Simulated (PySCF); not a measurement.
# C₅H₅F₃Si (SMILES FC1=C[Si](F)(F)C=CC1): what the fields show

```yaml
atoms:
  - { symbol: F, position_ang: [-1.7044, 2.1800, -0.4232] }
  - { symbol: C, position_ang: [-0.8039, 1.1845, -0.2197] }
  - { symbol: C, position_ang: [0.4847, 1.4826, -0.1398] }
  - { symbol: Si, position_ang: [1.7110, 0.1182, 0.1379] }
  - { symbol: F, position_ang: [2.8469, 0.0555, -0.9942] }
  - { symbol: F, position_ang: [2.6260, 0.3526, 1.4355] }
  - { symbol: C, position_ang: [0.6607, -1.4161, 0.2308] }
  - { symbol: C, position_ang: [-0.6616, -1.3565, 0.1055] }
  - { symbol: C, position_ang: [-1.4912, -0.1349, -0.1192] }
  - { symbol: H, position_ang: [0.7770, 2.5172, -0.2403] }
  - { symbol: H, position_ang: [1.1177, -2.3828, 0.3902] }
  - { symbol: H, position_ang: [-1.2541, -2.2626, 0.1638] }
  - { symbol: H, position_ang: [-2.2324, -0.0631, 0.6875] }
  - { symbol: H, position_ang: [-2.0772, -0.2752, -1.0370] }
```

Geometry: GFN2-xTB.

These are results of CAM-B3LYP/def2-SVPD, SCF density, gas phase in PySCF, not measurements.

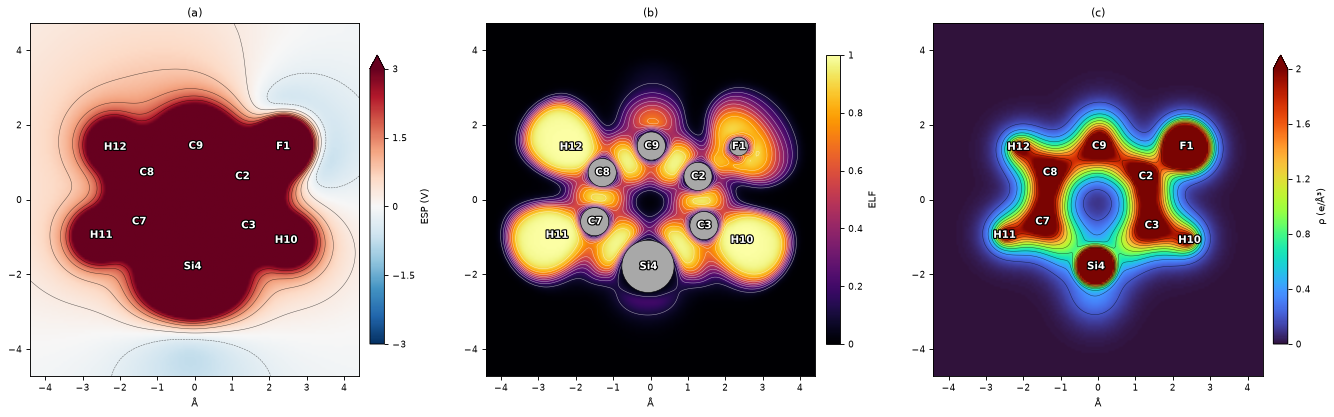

Figure 1. (a) electrostatic potential; (b) ELF; (c) total electron density on the plane of atoms C9, C8 and H12. Grey discs cover the atomic cores in the ELF map.

What do the fields say about this system?

The section cuts through F, C, Si and H sites. C–C (1.33 Å): ρ is about 2.3 e/Å³ halfway; the ELF peaks at about 0.95 between the atoms (a multiple bond). C–F (1.36 Å): ρ is about 2.2 e/Å³ halfway, with its minimum of 1.7 e/Å³ about 0.5 Å from C; the ELF peaks at about 0.85 between the atoms (a polar covalent bond). C–Si (1.86 Å): ρ is about 1 e/Å³ halfway; the ELF peaks at about 0.95 between the atoms; localised, covalent bonding. C–H (1.08 Å): ρ is about 2 e/Å³ halfway; the ELF climbs to about 1 towards the hydrogen, as it does in any bond to H (a covalent bond by its length). C–C (1.49 Å): ρ at the midpoint is about 1.8 e/Å³; the ELF peaks at about 0.95 between the atoms, as expected for a shared electron pair. The ELF also peaks beside F1, away from the bonds: lone-pair regions. In this plane, outside the dense part of the molecule, the potential is most negative (−0.7 V) near F5, which lies off the plane.

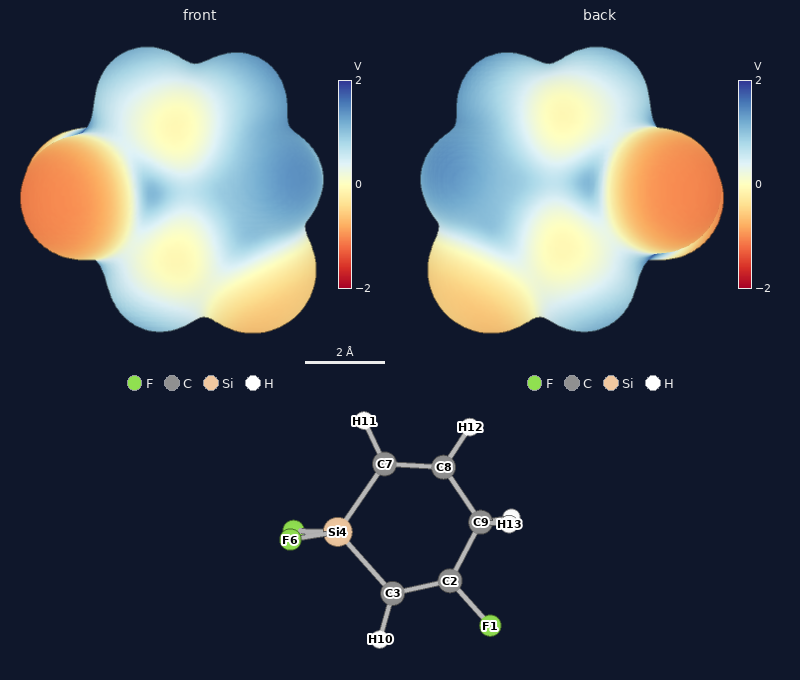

Figure 2. The electrostatic potential painted on the density surface at 0.002 e/bohr³, seen from the front and from behind; the colour scale runs from red (negative) to blue (positive). The bare structure is drawn below in the same view.

Where is the surface potential most negative and most positive?

The most negative region (about −1.1 V, or −25 kcal/mol for a unit charge) lies over F5 and F6, the most positive (about +1.5 V, or +35 kcal/mol for a unit charge) over Si4.

What dipole moment does the calculation give?

Its dipole moment is 3.41 D.

The TDDFT CAM-B3LYP/def2-SVPD run behind this (14 atoms in its input) took 2.6 min of wall time on one thread of Intel Xeon at 2.5 GHz, with a peak memory of 1.1 GiB. The host was shared with other jobs, which can slow a run.
